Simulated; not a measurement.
# PbS (NiAs type): optics runs under varied settings

Which of these optics inputs for PbS (NiAs type) end well? Each is run as it stands.

Method: plane waves, PAW; the settings change from run to run, as each input shows.

1 further run of the same task is left out (it didn't finish). Runs told in other sessions of the task aren't counted.

### 1 The system as given

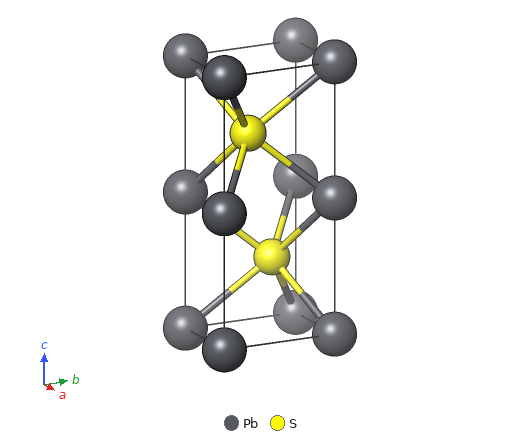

Start, viewed slightly off an axis; lead dark grey, sulfur yellow. Atoms on the faces are drawn again on the opposite ones.

Structure file:

```
CELL_PARAMETERS angstrom
4.12345 0.00000 0.00000
-2.06173 3.57101 0.00000
0.00000 0.00000 7.33373
ATOMIC_POSITIONS crystal
Pb 0.00000 0.00000 0.00000
Pb 0.00000 0.00000 0.50000
S 0.33333 0.66667 0.25000
S 0.66667 0.33333 0.75000
```

Cell and atoms come from an earlier r2SCAN relaxation. No run includes spin-orbit coupling, which matters for Pb.

For scale, an earlier run with the standard settings (PBE, 6×6×4, gaussian width 0.1 eV, scissors 0 eV) gave tallest peak of ε₂: 24.7 at 2.80 eV.

### 2 Try 1

input.yaml

```yaml
crystal:
  lattice:
    - [4.1234512982, 0.0, 0.0]
    - [-2.0617256491, 3.5710135755, 0.0]
    - [0.0, 0.0, 7.3337316385]
  atoms:
    - { symbol: Pb, position: [0.0, 0.0, 0.0] }
    - { symbol: Pb, position: [0.0, 0.0, 0.5] }
    - { symbol: S, position: [0.3333333333, 0.6666666667, 0.25] }
    - { symbol: S, position: [0.6666666667, 0.3333333333, 0.75] }
kpoints:
  mp_grid: { grid: [6, 6, 2] }
hamiltonian:
  xc: lda
scf:
  occupations: { method: fermi_dirac, width: 0.02 }
output:
  optics:
    e_range: [0, 20]
    de: 0.2
    sigma: 0.25
    scissors: 0
    scheme: fermi_dirac
    drude_damping: 0.2
    bands: scf
  write_density: true
  write_potential: true
  elf: true
  volumetric_format: npy
```

On the command line:

```
> dft run input.yaml --threads 4 --pin off --max-ram 3686MiB --backend cpu --events-out ev --progress --plain --runs-dir out
```

The program printed:

```text
Warning: RAYON_NUM_THREADS=4 ignored (pool sized by the plan → 4); use --threads N
Engine: dft, aarch64-unknown-linux-gnu
Pseudopotentials: kind: paw
Pseudopotential: Pb, paw, valence charge 14, recommended cutoff 420 eV (normal), Pb.paw
Pseudopotential: S, paw, valence charge 6, recommended cutoff 420 eV (normal), S.paw
Functional definition: SPW92
  exchange = slater_x
  correlation = pw_c
Crystal: 4 atoms, lattice volume = 107.988 Å³
Basis set: ecut = 420 eV, 2065 PW (Γ)
Bands: 24, of which v1, the nominal top of the filled ones, is band 20 counted from 1 (19 counted from 0)
Symmetry: 24 space group operations
Space group: P63/mmc (ITA 194), of the structure as read, at distance tolerance 4.8e-5 Å
k-points: 14 of 72
Non-local potential: Pb, projectors of the file, l = 0: 2, l = 1: 2, l = 2: 2, l = 3: 2
Non-local potential: S, projectors of the file, l = 0: 2, l = 1: 2, l = 2: 2
PAW form: soft (Blöchl's): semilocal exchange-correlation on the pseudo side does not see the compensation charge
PAW frozen core: Pb, regenerated for the run's functional, and the local potential with it (the file was generated under x = pbe(κ = 0.804, μ = 0.2195149727645171), c = pbe(β = 0.06672455060314922))
PAW frozen core: S, regenerated for the run's functional, and the local potential with it (the file was generated under x = pbe(κ = 0.804, μ = 0.2195149727645171), c = pbe(β = 0.06672455060314922))
PAW one-centre angular grid: Pb, 590 points (default); XC on 64 Gauss nodes
PAW one-centre angular grid: S, 110 points (default); XC on 64 Gauss nodes
Initial density: superposition of atomic densities (neutral atoms: chi_scale 0, normalization atom), corrected by the library's trained network
Initial wavefunctions: pseudopotential atomic-orbital guess
Functional: x = slater, c = lda
SCF iter   1: F=—  HF=-24945.562250 eV  |F-HF|=—  |Δ(HF+E_count)|=         —  Δρ=5.92e-3  dr2=5.53e-2  ethr=1.77e-3  ⟨swp⟩=6.6  Hψ=1638  notcnv=0
preconditioner: auto → Kerker (q_TF=auto, 2.312 Å⁻¹)  [metal: Δε(μ)=0.027 eV  Ē_g=13.677 eV  σ=0.020 eV  W_gap=0.32  n_scr=22 (ndim 8)  ℏωp=22.6 eV  f_vac=0.003  D(μ)=1.79/eV (n_scr^D=4)]
SCF iter   2: F=—  HF=-24945.547569 eV  |F-HF|=—  |Δ(HF+E_count)|=   1.47e-2  Δρ=3.03e-3  dr2=1.12e-2  ethr=1.38e-4  ⟨swp⟩=1.6  Hψ=464  notcnv=0
SCF iter   3: F=—  HF=-24945.544060 eV  |F-HF|=—  |Δ(HF+E_count)|=   3.51e-3  Δρ=6.05e-4  dr2=5.76e-4  ethr=2.79e-5  ⟨swp⟩=2.4  Hψ=545  notcnv=0
SCF iter   4: F=—  HF=-24945.543943 eV  |F-HF|=—  |Δ(HF+E_count)|=   1.17e-4  Δρ=1.97e-4  dr2=4.56e-5  ethr=1.44e-6  ⟨swp⟩=2.1  Hψ=415  notcnv=0
SCF iter   5: F=—  HF=-24945.543938 eV  |F-HF|=—  |Δ(HF+E_count)|=   5.30e-6  Δρ=2.99e-5  dr2=7.59e-7  ethr=1.14e-7  ⟨swp⟩=2.5  Hψ=530  notcnv=0
SCF iter   6: F=—  HF=-24945.543940 eV  |F-HF|=—  |Δ(HF+E_count)|=   2.81e-6  Δρ=9.30e-6  dr2=8.97e-8  ethr=1.90e-9  ⟨swp⟩=2.4  Hψ=603  notcnv=0
SCF iter   7: F=—  HF=-24945.543940 eV  |F-HF|=—  |Δ(HF+E_count)|=   1.30e-8  Δρ=2.47e-6  dr2=7.95e-9  ethr=2.24e-10  ⟨swp⟩=2.1  Hψ=597  notcnv=0
SCF iter   8: F=—  HF=-24945.543940 eV  |F-HF|=—  |Δ(HF+E_count)|=  7.06e-10  Δρ=7.17e-7  dr2=1.09e-9  ethr=1.99e-11  ⟨swp⟩=3.0  Hψ=638  notcnv=0
SCF iter   9: F=—  HF=-24945.543940 eV  |F-HF|=—  |Δ(HF+E_count)|=  1.20e-10  Δρ=1.30e-7  dr2=2.32e-11  ethr=2.74e-12  ⟨swp⟩=2.6  Hψ=562  notcnv=0
SCF iter  10: F=-24945.543940 eV  HF=-24945.543940 eV  |F-HF|=3.64e-12  |Δ(HF+E_count)|=  7.28e-12  Δρ=3.37e-8  dr2=1.25e-12  ethr=1.00e-12  ⟨swp⟩=2.2  Hψ=676  notcnv=0
SCF 1 converged in 10 iterations: F = -24945.543940 eV  dr2 = 1.25e-12
Optics k sum: 0 of 14 k-points
[...]
SCF converged after 10 iterations
Free energy (F): -24945.543940 eV
Harris-Foulkes:  -24945.543940 eV  (|F-HF|=3.64e-12)
Internal energy: -24945.542709 eV  (E = F + TS)
E sigma→0 (E₀):  -24945.543325 eV
Entropy (-TS):   -0.001231 eV (-0.308 meV/atom)
Fermi energy:    7.854601 eV
--- Per-component energies (eV) ---
  E_band       = -139.881589
  E_kinetic    = 786.210664
  E_local      = -2537.973369  (includes V_loc(G=0)·N_el)
  E_nonlocal   = 767.153035
  E_hartree    = 981.227411
  E_xc         = -630.641840
  E_vxc        = -441.989267  (∫ρ·V_xc dr)
  E_paw        = -21337.737550  (= ΣΔE_a)
  E_vpaw       = -675.737595  (= ΣTr[D̂ρ^β])
  E_aug_tail   = 0.000094  (compensation charges beyond the density's cutoff)
  E_ewald      = -2973.932123
  E_core_change = 0.150968  (= ΣΔE_core)
  E_smearing   = -0.001231  (= −TS)
  E_closure    = 0.000000  (closes the sum)
  Σ components = -24945.543940   (vs F -24945.543940, Δ=0.00e0)
--- Band table (eV; the first three rows and the last of 14) ---
  k-point 0: bands = ["-9.2343", "-9.1666", "-9.1666", "-9.1477", "-9.1477", "-9.1357", "-9.1357", "-9.0778", "-9.0778", "-9.0681", "-5.6963", "-4.5609", "-1.4008", "1.1533", "5.2145", "5.7830", "5.7830", "6.2275", "6.2275", "7.8507", "8.0165", "10.8946", "10.8946", "11.2775"]
  k-point 1: bands = ["-9.1554", "-9.1554", "-9.1554", "-9.1554", "-9.1506", "-9.1506", "-9.1088", "-9.1088", "-9.1088", "-9.1088", "-5.2410", "-5.2410", "-0.1219", "-0.1219", "6.0091", "6.0091", "6.0091", "6.0091", "6.2096", "6.2096", "10.2672", "10.2672", "10.9518", "10.9518"]
  k-point 2: bands = ["-9.2279", "-9.1903", "-9.1579", "-9.1515", "-9.1439", "-9.1337", "-9.1322", "-9.0850", "-9.0793", "-9.0580", "-5.4815", "-4.4127", "-1.1337", "0.6158", "4.8784", "5.3251", "5.4028", "6.1679", "6.2320", "6.8133", "8.8494", "10.2565", "10.7008", "11.2738"]
  k-point 13: bands = ["-9.1895", "-9.1895", "-9.1449", "-9.1449", "-9.1192", "-9.1192", "-9.1147", "-9.1147", "-9.1143", "-9.1143", "-4.1093", "-4.1093", "-0.6630", "-0.6630", "3.3248", "3.3248", "5.6741", "5.6741", "5.6937", "5.6937", "8.2290", "8.2290", "11.3640", "11.3640"]
```

It took 14 s on 4 threads of Arm Neoverse V2, shared host; peak memory 0.71 GiB.

optics.tsv begins:

```
# eps2_relative_error = 0.0035
# drude_weight_relative_error = 0.5651
# drude_damping_ev = 2e-1
# drude_plasma_energy_squared_ev2(xx yy zz xy xz yz) = 0.059764 0.059764 0.324762 -0.000000 0.000000 0.000000
# drude_plasma_energy_ev(xx yy zz) = 0.244467 0.244467 0.569879
# f_sum_n_eff(xx yy zz) = 12.160272 12.160272 14.024080 of n_electrons = 40.000000
# n_bands = 24
# valid_up_to_ev = 0.327363
```

The dielectric function from optics.tsv (yy equals xx), first rows only: with so few bands summed, no part of the spectrum is complete:

```tsv
E (eV)	ε₂ xx	ε₂ zz	ε₁ xx	ε₁ zz
0.20	1.27	5.35	13.01	14.24
0.40	1.05	2.80	13.39	16.03
0.60	1.21	2.42	13.63	16.52
0.80	1.45	2.28	14.03	17.09
1.00	1.85	2.42	14.66	18.04
1.20	2.57	3.03	15.48	19.37
1.40	3.76	4.34	16.40	20.96
1.60	5.53	6.57	17.18	22.54
1.80	7.83	9.86	17.49	23.66
2.00	10.42	14.07	17.11	23.70
```

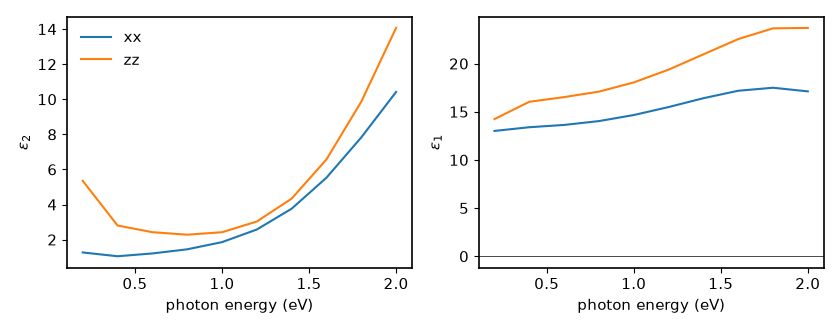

Imaginary (left) and real part (right) of the dielectric function.

### 3 Try 2

Changes to input.yaml since step 2:

```diff
@@ -11,5 +11,5 @@
 kpoints:
-  mp_grid: { grid: [6, 6, 2] }
+  mp_grid: { grid: [6, 6, 4] }
 hamiltonian:
-  xc: lda
+  xc: r2scan
 scf:
@@ -18,9 +18,9 @@
   optics:
-    e_range: [0, 20]
-    de: 0.2
-    sigma: 0.25
+    e_range: [2, 30]
+    de: 0.05
+    sigma: 0.4
     scissors: 0
     scheme: fermi_dirac
-    drude_damping: 0.2
-    bands: scf
+    drude_damping: 0.1
+    bands: { spectra_wanted_up_to: 30 }
   write_density: true
```

On the command line:

```
> dft run input.yaml --threads 4 --pin off --max-ram 3686MiB --backend cpu --events-out ev --progress --plain --runs-dir out
```

The program printed:

```text
Warning: RAYON_NUM_THREADS=4 ignored (pool sized by the plan → 4); use --threads N
Engine: dft, aarch64-unknown-linux-gnu
Pseudopotentials: kind: paw
Pseudopotential: Pb, paw, valence charge 14, recommended cutoff 500 eV (meta_gga), Pb.paw
Pseudopotential: S, paw, valence charge 6, recommended cutoff 500 eV (meta_gga), S.paw
Functional definition: r2SCAN
  parameter k0 = 0.174
  parameter k1 = 0.065
  parameter a1 = 4.9479
  exchange = r2scan_x(k0 = k0, k1 = k1, a1 = a1)
  correlation = r2scan_c
Crystal: 4 atoms, lattice volume = 107.988 Å³
Basis set: ecut = 500 eV, 2721 PW (Γ), exchange–correlation on 128×128×216 points (64 copies of the dense FFT grid, shifted against one another)
Bands: 24, of which v1, the nominal top of the filled ones, is band 20 counted from 1 (19 counted from 0)
Symmetry: 24 space group operations
Space group: P63/mmc (ITA 194), of the structure as read, at distance tolerance 4.8e-5 Å
k-points: 21 of 144
Non-local potential: Pb, projectors of the file, l = 0: 2, l = 1: 2, l = 2: 2, l = 3: 2
Non-local potential: S, projectors of the file, l = 0: 2, l = 1: 2, l = 2: 2
PAW form: soft (Blöchl's): semilocal exchange-correlation on the pseudo side does not see the compensation charge
PAW frozen core: Pb, regenerated for the run's functional (the file was generated under x = pbe(κ = 0.804, μ = 0.2195149727645171), c = pbe(β = 0.06672455060314922))
PAW frozen core: S, regenerated for the run's functional (the file was generated under x = pbe(κ = 0.804, μ = 0.2195149727645171), c = pbe(β = 0.06672455060314922))
PAW one-centre angular grid: Pb, 590 points (default); XC on 160 Gauss nodes
PAW one-centre angular grid: S, 302 points (default); XC on 160 Gauss nodes
Initial density: superposition of atomic densities (neutral atoms: chi_scale 0, normalization atom), corrected by the library's trained network
Initial wavefunctions: pseudopotential atomic-orbital guess
Functional: x = r2scan, c = r2scan; τ floored in thin density (d = 2e-4 eV/Å³)
SCF iter   1: F=—  HF=-25655.728923 eV  |F-HF|=—  |Δ(HF+E_count)|=         —  Δρ=5.98e-3  dr2=2.84e-2  dr2_τ=5.98e-3  ethr=1.77e-3  ⟨swp⟩=6.9  Hψ=2575  notcnv=0
preconditioner: auto → Resta (q_TF=auto, 2.312 Å⁻¹)  ε∞=3.4  [insulator: Δε(μ)=0.220 eV  Ē_g=14.624 eV  σ=0.020 eV  W_gap=0.99  n_scr=22 (ndim 8)  ℏωp=22.6 eV  f_vac=0.002  D(μ)=0.01/eV (n_scr^D=0)  ε∞_Penn≈3.4]
SCF iter   2: F=—  HF=-25655.739356 eV  |F-HF|=—  |Δ(HF+E_count)|=   1.04e-2  Δρ=2.74e-3  dr2=7.60e-3  dr2_τ=2.03e-4  ethr=7.10e-5  ⟨swp⟩=2.1  Hψ=1178  notcnv=0
SCF iter   3: F=—  HF=-25655.738984 eV  |F-HF|=—  |Δ(HF+E_count)|=   3.72e-4  Δρ=7.38e-4  dr2=4.41e-4  dr2_τ=3.90e-5  ethr=1.90e-5  ⟨swp⟩=3.0  Hψ=1009  notcnv=0
SCF iter   4: F=—  HF=-25655.739111 eV  |F-HF|=—  |Δ(HF+E_count)|=   1.27e-4  Δρ=2.10e-4  dr2=6.45e-5  dr2_τ=6.13e-6  ethr=1.10e-6  ⟨swp⟩=2.4  Hψ=702  notcnv=0
SCF iter   5: F=—  HF=-25655.739122 eV  |F-HF|=—  |Δ(HF+E_count)|=   1.09e-5  Δρ=4.30e-5  dr2=1.62e-6  dr2_τ=4.88e-8  ethr=1.61e-7  ⟨swp⟩=2.0  Hψ=672  notcnv=0
SCF iter   6: F=—  HF=-25655.739123 eV  |F-HF|=—  |Δ(HF+E_count)|=   9.15e-7  Δρ=1.07e-5  dr2=1.09e-7  dr2_τ=2.71e-9  ethr=4.05e-9  ⟨swp⟩=2.7  Hψ=900  notcnv=0
SCF iter   7: F=—  HF=-25655.739123 eV  |F-HF|=—  |Δ(HF+E_count)|=   1.60e-8  Δρ=1.46e-6  dr2=4.41e-9  dr2_τ=1.36e-10  ethr=2.72e-10  ⟨swp⟩=2.8  Hψ=873  notcnv=0
SCF iter   8: F=—  HF=-25655.739123 eV  |F-HF|=—  |Δ(HF+E_count)|=  7.17e-10  Δρ=5.25e-7  dr2=2.69e-10  dr2_τ=8.97e-12  ethr=1.10e-11  ⟨swp⟩=2.2  Hψ=771  notcnv=0
SCF iter   9: F=—  HF=-25655.739123 eV  |F-HF|=—  |Δ(HF+E_count)|=  2.91e-11  Δρ=9.28e-8  dr2=1.55e-11  dr2_τ=3.84e-13  ethr=1.00e-12  ⟨swp⟩=2.6  Hψ=937  notcnv=0
SCF iter  10: F=-25655.739123 eV  HF=-25655.739123 eV  |F-HF|=3.64e-12  |Δ(HF+E_count)|=  1.09e-11  Δρ=8.28e-9  dr2=5.95e-14  dr2_τ=3.33e-15  ethr=1.00e-12  ⟨swp⟩=3.0  Hψ=1131  notcnv=0
SCF 1 converged in 10 iterations: F = -25655.739123 eV  dr2 = 5.95e-14
NSCF: frozen V_eff on 21 k-points
Optics k sum: 0 of 21 k-points
[...]
output.optics: what the bands over the 117 summed would add to eps1, eps2 and the energy-loss function is held between a lower and an upper bound (5 Lanczos steps). eps1, eps2 and their loss function (loss_summed_bands) are given on every row as the summed bands alone make them. Along an axis, on a row where the two bounds hold the loss function to about 1 % of the greater of itself and 0.5 % of |1/eps|, its cell (loss_completed) is given, with the completed eps1 and eps2 that it is formed of (a cell that is left empty reads nan in the table and null in the record). The two bounds hold it so along every axis on all 561 rows up to 30.000 eV. The run works to bound the rows up to 30.000 eV and no higher ones: a peak of the loss function over that energy may be left empty with no warning. To have the run work for it, set output.optics.bands.spectra_wanted_up_to to a higher energy. perfect_screening_sum, loss_f_sum_n_eff and, beside carriers, perfect_screening_limit are those of loss_summed_bands: over the bounded function the two sums would run over rows that are not all bounded, and lack what the bands left out lay past the top of the energy grid. Bounded is said of the bands left out alone, which are those that the basis at basis.ecutwfc holds: it says nothing of that cutoff, of the k-point mesh, of what the sum inside its cells errs by (eps2_relative_error), of the factors of all_electron_strengths, nor of how far the SCF is converged. The bands left out are taken at the k-points, and what their mean over the points' cells stands off that by is in neither bound: the run's estimate of it, which the test of a row counts in, is 0.05 % of |eps| at the most among the values given; where the mean stood off by over 0.5 % the points' spread read 0.1 to 3 times that
SCF converged after 10 iterations
Free energy (F): -25655.739123 eV
Harris-Foulkes:  -25655.739123 eV  (|F-HF|=3.64e-12)
Internal energy: -25655.739103 eV  (E = F + TS)
E sigma→0 (E₀):  -25655.739113 eV
Entropy (-TS):   -0.000020 eV (-0.005 meV/atom)
Fermi energy:    8.359991 eV
--- Per-component energies (eV) ---
  E_band       = -152.123572
  E_kinetic    = 784.426283
  E_local      = -2531.103355  (includes V_loc(G=0)·N_el)
  E_nonlocal   = 758.075527
  E_hartree    = 986.357785
  E_xc         = -601.107224
  E_vxc        = -479.824059  (∫ρ·V_xc dr)
  E_paw        = -22080.167509  (= ΣΔE_a)
  E_vpaw       = -686.245083  (= ΣTr[D̂ρ^β])
  E_aug_tail   = 0.000041  (compensation charges beyond the density's cutoff)
  E_vtau       = 29.831502  (kinetic-family band-sum trace: ∫τ·v_τ [+ j·A + Jᵃ·Aᵃ] dr)
  E_ewald      = -2973.932123
  E_core_change = 1.711471  (= ΣΔE_core)
  E_smearing   = -0.000020  (= −TS)
  E_closure    = -0.000000  (closes the sum)
  Σ components = -25655.739123   (vs F -25655.739123, Δ=0.00e0)
--- Band table (eV; the first three rows and the last of 21) ---
  k-point 0: bands = ["-9.8269", "-9.7494", "-9.7494", "-9.7337", "-9.7337", "-9.7257", "-9.7257", "-9.6663", "-9.6647", "-9.6647", "-6.1245", "-5.0331", "-1.3596", "1.3552", "5.2307", "5.8089", "5.8089", "6.2454", "6.2454", "8.2548", "8.4953", "11.4626", "11.4626", "11.8677"]
  k-point 1: bands = ["-9.8031", "-9.7462", "-9.7462", "-9.7355", "-9.7355", "-9.7178", "-9.7178", "-9.6896", "-9.6742", "-9.6742", "-6.0056", "-5.2549", "-0.9598", "0.9029", "5.6118", "5.8742", "5.8742", "6.1834", "6.1834", "7.3532", "9.5315", "11.4601", "11.4601", "11.7246"]
  k-point 2: bands = ["-9.7461", "-9.7461", "-9.7403", "-9.7403", "-9.7403", "-9.7403", "-9.6966", "-9.6966", "-9.6966", "-9.6966", "-5.6764", "-5.6764", "-0.0498", "-0.0498", "6.0304", "6.0304", "6.0304", "6.0304", "6.4231", "6.4231", "10.8715", "10.8715", "11.5262", "11.5262"]
  k-point 20: bands = ["-9.7761", "-9.7761", "-9.7278", "-9.7278", "-9.7118", "-9.7118", "-9.7106", "-9.7106", "-9.7065", "-9.7065", "-4.5718", "-4.5718", "-0.5695", "-0.5695", "3.3786", "3.3786", "5.7079", "5.7079", "5.8352", "5.8352", "8.7882", "8.7882", "11.9495", "11.9495"]
```

It took 71 s on 4 threads of Arm Neoverse V2, shared host; peak memory 1.4 GiB.

optics.tsv begins:

```
# eps_inf(xx yy zz) = 11.607305 11.607305 14.836235
# eps_inf_bands = all
# eps_inf_summed_bands(xx yy zz) = 11.590719 11.590719 14.819820
# eps_inf_completed(xx yy zz) = 11.607305 11.607305 14.836235
# eps2_relative_error = 0.0056
# eps_inf_relative_error = 0.0037
# f_sum_n_eff(xx yy zz) = 46.086024 46.086024 46.160101 of n_electrons = 40.000000
# n_bands = 117
# n_bands_set_by = photon_energy
# valid_up_to_ev = 42.903505
# least_direct_gap_ev = 2.404631e-1 at k(fractional) = 0.000000 0.000000 0.000000, k_point = 0, channel = 0, bands = 19 20 (counted from 0)
```

The dielectric function from optics.tsv (yy equals xx), one row in 36 (narrow peaks fall between the rows):

```csv
E (eV),ε₂ xx,ε₂ zz,ε₁ xx,ε₁ zz
2.00,4.46,6.03,14.79,18.36
3.80,14.11,19.07,6.02,4.10
5.60,9.01,8.75,-1.99,-5.56
7.40,3.39,2.64,-2.65,-3.10
9.20,2.10,1.39,-0.65,-0.88
11.00,1.85,1.71,-0.60,-0.43
12.80,1.28,1.03,-0.52,-0.52
14.60,0.68,0.71,-0.31,-0.21
16.40,0.38,0.36,0.13,0.07
18.20,0.30,0.23,0.52,0.55
20.00,0.54,0.51,0.70,0.73
21.80,0.58,0.58,0.44,0.38
23.60,0.24,0.20,0.45,0.51
25.40,0.14,0.15,0.68,0.69
27.20,0.17,0.17,0.84,0.85
29.00,0.24,0.24,0.90,0.88
```

Tallest peaks of ε₂ (mean of the periodic axes): 15.9 at 3.60 eV. The range starts at 2.0 eV, above the onset, so lower lines are cut off.

(Continued in part 2 of 2.)
